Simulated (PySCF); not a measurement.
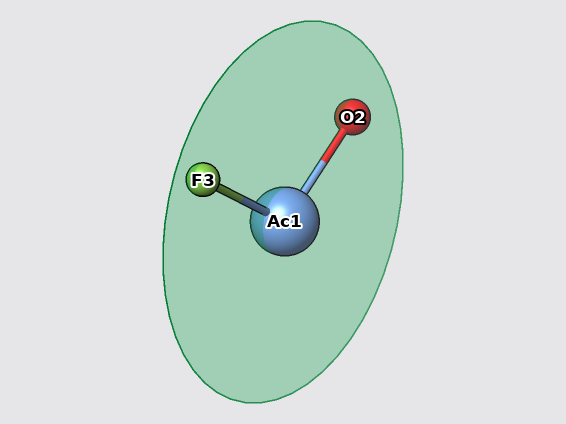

A disc through the centre of mass is drawn in. Depth is shown by fading: the farther an atom, the more it takes the colour of the background. Charge 0, singlet. The computed structure is the end point of a PBE0/RSC97/def2-SVP with core potentials optimisation.

> Is the plane of the disc a mirror plane of the structure?

Yes. The reflection leaves Ac1, O2, F3 in place. The point group is Cs.

The search tried a few shapes and spins; others may lie lower.

The run behind this (3 atoms in its input) took 2.4 min of wall time on 2 threads (processor not recorded).
